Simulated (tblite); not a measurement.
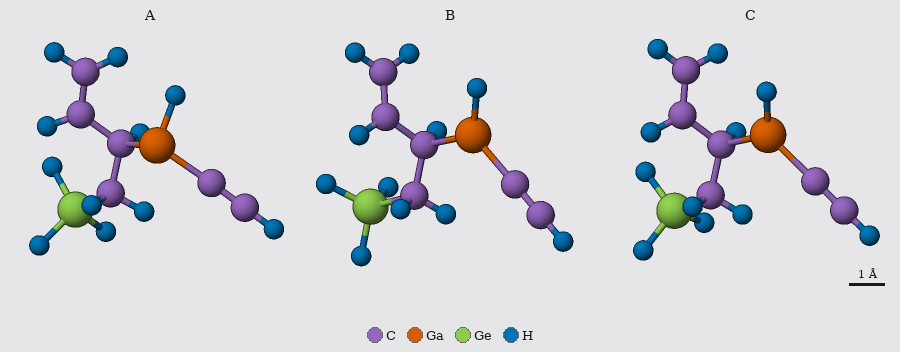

3 geometries from one relaxation of C6H11GaGe, in shuffled order. A ball-and-stick model, seen from a free direction.

The calculation used tblite 0.8.0, GFN2-xTB geometry optimisation, gas phase. 

**Put them in the order of the run, from the start to the converged end.**

A, C, B. They are steps 0, 69, 170, at +29.5 kcal/mol, +1.12 kcal/mol relative to the last. After 170 geometry steps the energy has fallen by 29.5 kcal/mol. The largest move after the best rigid fit is that of an H atom, 1.43 Å. By element the largest moves are H 1.43 Å, Ga 0.68 Å, C 0.45 Å, Ge 0.17 Å. Near-neighbour distances that change, for instance: Ge–H 1.560 → 1.495 Å, C–Ge 1.935 → 1.976 Å, C–Ga 1.947 → 1.979 Å, C–H 1.127 → 1.096 Å. Among the angles between lasting bonds that change: C–Ga–H 95.9° → 121.1°, C–Ga–H 104.6° → 117.5°, Ga–C–C 98.1° → 109.6°. Among other motions, groups turn about C–Ge by about 45°, C–C by about 35°. Cost: 2.4 s on 1 thread of Arm Neoverse N1, on a shared host.
